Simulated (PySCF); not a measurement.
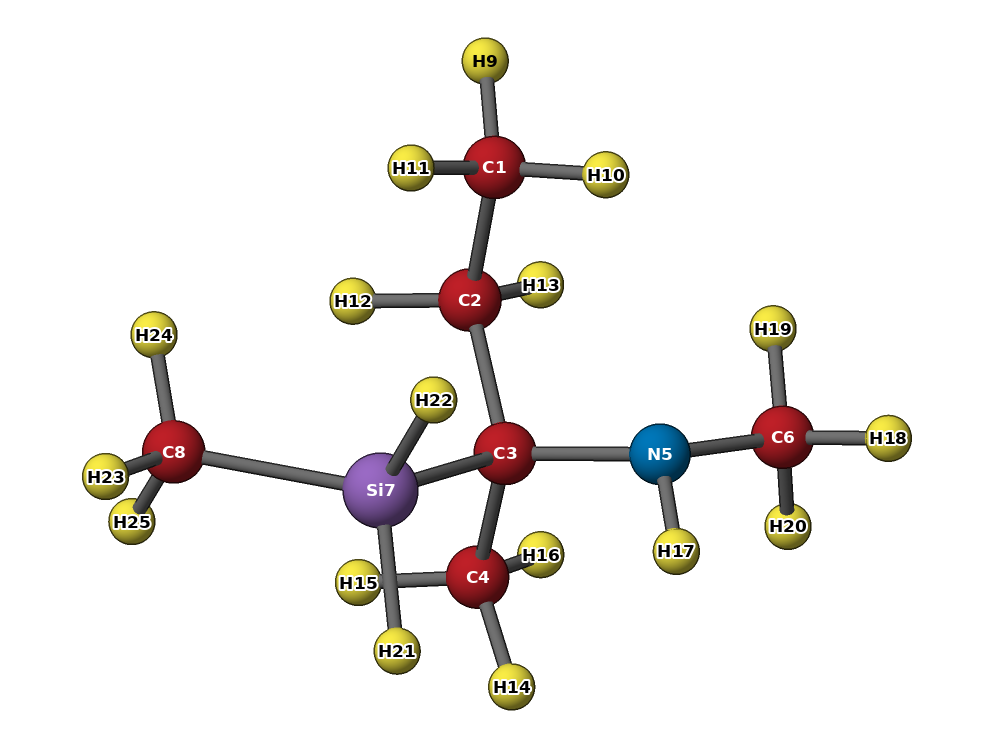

The questions are on isotropic NMR shieldings of the C atoms. Computed geometry: GFN2-xTB optimisation. No frequency run is at hand to confirm it as a minimum. Level of theory: GIAO PBE0/pcSseg-1 NMR shielding, non-relativistic, gas phase (PySCF 2.14.0).

Q: Which C atom is the most shielded (lowest chemical shift)?

A: C8 (196.5 ppm).

Q: Which C atom is the least shielded (highest chemical shift)?

A: C3 (138.7 ppm).

Q: How wide is the range of C shifts?

A: 57.8 ppm.

Give the isotropic NMR shieldings of the C atoms atom by atom.

```
atom  σ (ppm)
  C1    175.0
  C2    157.1
  C3    138.7
  C4    161.5
  C6    159.9
  C8    196.5
```

The geometry is semi-empirical. Around Si such bond lengths and angles can be off by a tenth of an ångström or more and by several degrees, and values that hang on the shape move with them.

Run time: the PBE0/pcSseg-1 NMR shielding run behind this (25 atoms in its input) took 55 s (wall time) on one thread of Arm Neoverse V1, with a peak memory of 1.1 GiB. The host was shared with other jobs, which can slow a run.
